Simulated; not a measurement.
# Calculations on InH3S2

### Relaxation

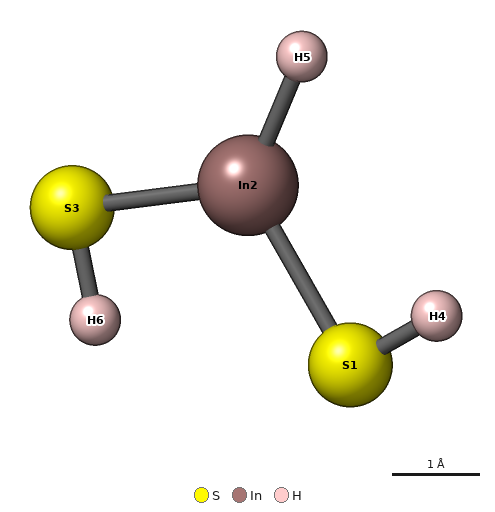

Starting structure of InH3S2. A ball-and-stick model, seen at a tilt.

The run was meant to prepare an end point of a later path (hydrogen shift) calculation, from a guessed geometry; whether the relaxed structure still is that end point isn't judged here.

Theory: RKS PBE-D4/def2-SVP.

Input file:
```yaml
crystal:
  periodic: [false, false, false]
  atoms:
    - { symbol: S, position_ang: [-0.72056, -1.74292, 0.11621] }
    - { symbol: In, position_ang: [0.30672, 0.37175, -0.45475] }
    - { symbol: S, position_ang: [0.32439, 1.94646, 1.36822] }
    - { symbol: H, position_ang: [-0.5575, -2.25678, -1.09418] }
    - { symbol: H, position_ang: [0.94381, 0.64842, -2.04537] }
    - { symbol: H, position_ang: [-0.29686, 1.03307, 2.10986] }
basis:
  gaussian: { orbitals: def2-SVP }
hamiltonian:
  xc: pbe
  dispersion: d4
relax:
  f_tol: 0.02
  max_steps: 50
output:
  orbitals: {}
```

Run as
```bash
dft run input.yaml --threads 1 --pin off --max-ram 2048MiB --backend cpu --events-out ev --progress --plain --runs-dir out
```

### Predict the outcome.

Over 5 geometry steps the energy falls by 1.12 kcal/mol. Largest force component: 1.1 eV/Å at the start, 0.018 eV/Å at the end. H6 moves most after the best rigid fit: 0.092 Å. By element the largest moves are H 0.092 Å, In 0.045 Å, S 0.036 Å. Some distances before and after: S1–H4 1.325 → 1.364 Å, In2–S3 2.409 → 2.423 Å, In2–H5 1.736 → 1.727 Å, S1–In2 2.419 → 2.427 Å. Bond angles that change, for instance: In2–S3–H6 88.3° → 92.8°, S1–In2–H5 120.8° → 124.8°, S3–In2–H5 125.9° → 122.3°.

Step by step:

```
step  E − E(0), kcal/mol  largest force component, eV/Å
   0                0.00                         1.0649
   1               -0.09                         0.4071
   2               -1.05                         0.1480
   3               -1.11                         0.0757
   4               -1.11                         0.0116
   5               -1.12                         0.0179
```

Final geometry:

```xyz
6

S    -0.7511   -1.7603    0.1205
In    0.3002    0.3413   -0.4865
S     0.3294    1.9409    1.3334
H    -0.5495   -2.3006   -1.1157
H     0.9630    0.6992   -2.0408
H    -0.2919    1.0795    2.1891
```

After the run, drawn alike:

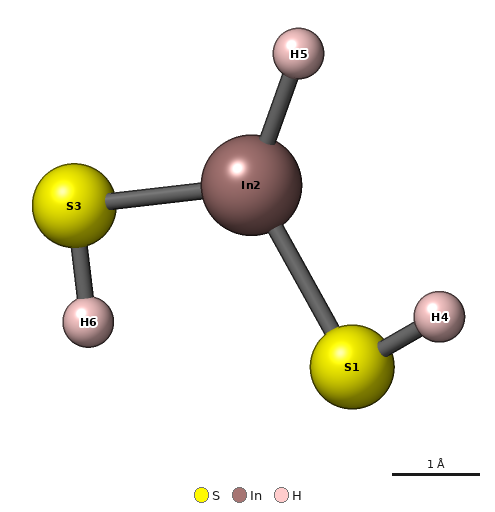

### Relaxation

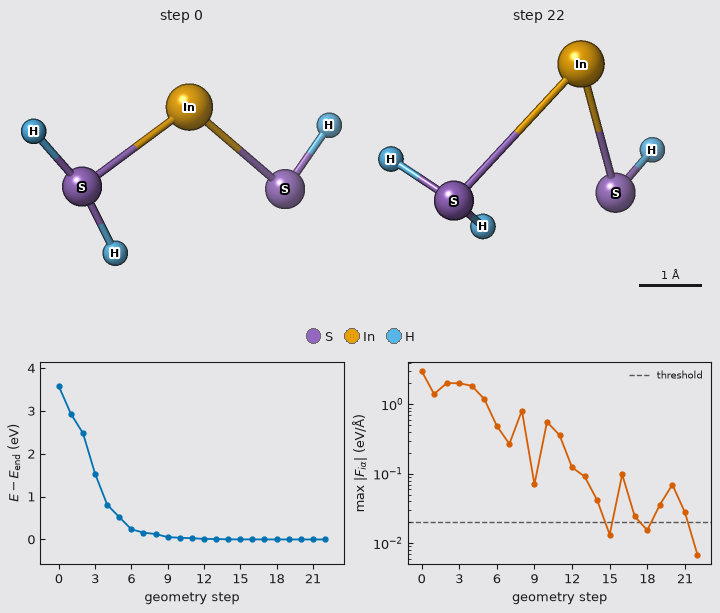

First and last geometry of a relaxation of InH3S2, with the history of the run. A ball-and-stick model, seen at a tilt.

The run was meant to prepare an end point of a later path (hydrogen shift) calculation, from a guessed geometry; whether the relaxed structure still is that end point isn't judged here.

Level of theory: RKS PBE-D4/def2-SVP. (no spin polarisation; force threshold 0.02 eV/Å; at most 50 steps)

Question: Read the history and describe the run.

Answer: It converged. Over 22 geometry steps the energy falls by 3.575 eV. The largest force component goes from 3 to 0.0068 eV/Å. The forces were under the threshold at step 15 (counted from 0), but the run went on from there. The atom that moves furthest after the best rigid fit is the In atom (1.04 Å). By element the largest moves are In 1.04 Å, H 0.96 Å, S 0.58 Å. Near-neighbour distances that change, for instance: In–S 2.409 → 3.183 Å, In–S 2.419 → 2.590 Å, H–S 1.331 → 1.374 Å, H–S 1.380 → 1.362 Å. Among the angles between lasting bonds that change: H–S–H 165.7° → 91.9°. Among other motions, groups turn about In–S by about 20°.

```json
{"step": "0", "E − E(0), eV": "0.0000", "largest force component, eV/Å": "3.0311"}
{"step": "1", "E − E(0), eV": "-0.6438", "largest force component, eV/Å": "1.4068"}
{"step": "2", "E − E(0), eV": "-1.0967", "largest force component, eV/Å": "2.0266"}
{"step": "3", "E − E(0), eV": "-2.0427", "largest force component, eV/Å": "2.0149"}
{"step": "4", "E − E(0), eV": "-2.7647", "largest force component, eV/Å": "1.8535"}
{"step": "5", "E − E(0), eV": "-3.0537", "largest force component, eV/Å": "1.1942"}
{"step": "6", "E − E(0), eV": "-3.3381", "largest force component, eV/Å": "0.4902"}
{"step": "7", "E − E(0), eV": "-3.4147", "largest force component, eV/Å": "0.2694"}
{"step": "8", "E − E(0), eV": "-3.4487", "largest force component, eV/Å": "0.8153"}
{"step": "9", "E − E(0), eV": "-3.5196", "largest force component, eV/Å": "0.0706"}
{"step": "10", "E − E(0), eV": "-3.5349", "largest force component, eV/Å": "0.5586"}
{"step": "11", "E − E(0), eV": "-3.5452", "largest force component, eV/Å": "0.3613"}
{"step": "12", "E − E(0), eV": "-3.5614", "largest force component, eV/Å": "0.1236"}
{"step": "13", "E − E(0), eV": "-3.5646", "largest force component, eV/Å": "0.0917"}
{"step": "14", "E − E(0), eV": "-3.5719", "largest force component, eV/Å": "0.0418"}
{"step": "15", "E − E(0), eV": "-3.5731", "largest force component, eV/Å": "0.0133"}
{"step": "16", "E − E(0), eV": "-3.5732", "largest force component, eV/Å": "0.0981"}
{"step": "17", "E − E(0), eV": "-3.5737", "largest force component, eV/Å": "0.0244"}
{"step": "18", "E − E(0), eV": "-3.5739", "largest force component, eV/Å": "0.0154"}
{"step": "19", "E − E(0), eV": "-3.5743", "largest force component, eV/Å": "0.0358"}
{"step": "20", "E − E(0), eV": "-3.5743", "largest force component, eV/Å": "0.0699"}
{"step": "21", "E − E(0), eV": "-3.5746", "largest force component, eV/Å": "0.0278"}
{"step": "22", "E − E(0), eV": "-3.5746", "largest force component, eV/Å": "0.0068"}
```

### Path

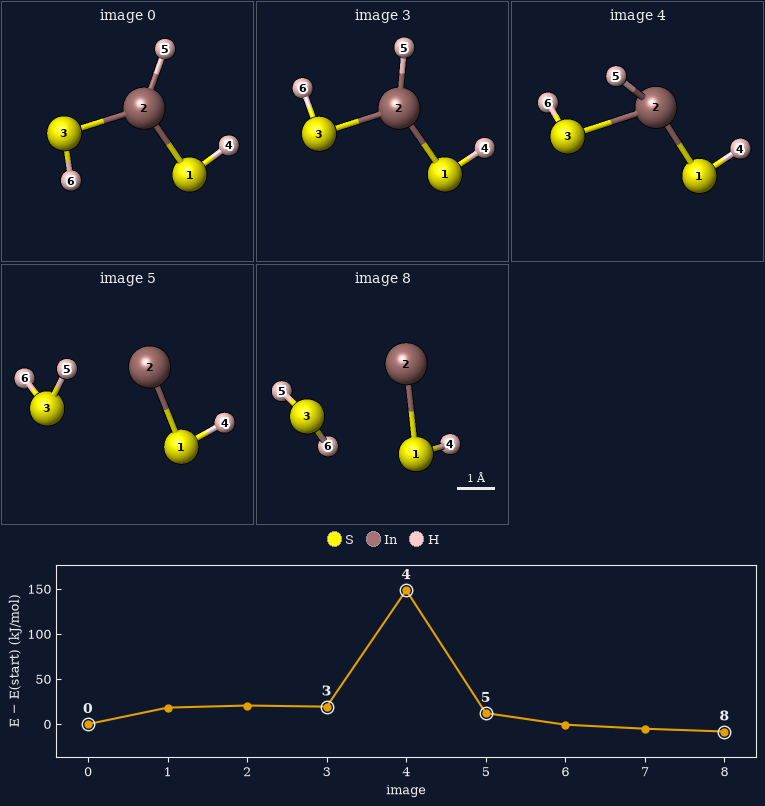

A nudged-elastic-band calculation for InH3S2. Images are numbered from 0 (start) to 8 (end). A ball-and-stick model, seen at a tilt.

Theory: RKS PBE-D4/def2-SVP. Set-up: 7 movable images; climbing image; force threshold 0.05 eV/Å; iteration limit 60; starting path through a guess of the saddle point.

Describe the mechanism and the energy profile.

The highest point, image 4, lies 148.7 kJ/mol above the start and 156.9 kJ/mol above the end; the end is at −8.2 kJ/mol relative to the start. The path has more than one stage, and so few images may leave a stage unresolved. Breaking: In2–H5 (1.73 → 1.77 at the top → 3.48 Å), In2–S3 (2.42 → 2.69 at the top → 3.18 Å). Forming: S3–H5 (3.65 → 2.13 at the top → 1.36 Å). The band converged in 24 iterations. The largest component of the band force went from 5.3 to 0.023 eV/Å. The climbing image converged on the top of the path. Its vibrational analysis gives one imaginary mode (807i cm⁻¹), as a transition state must have.

Cost: 11 min on 1 thread of Intel(R) Xeon(R) Processor @ 2.50GHz (Skylake/Cascade Lake), on a shared host, peak memory 0.14 GiB.
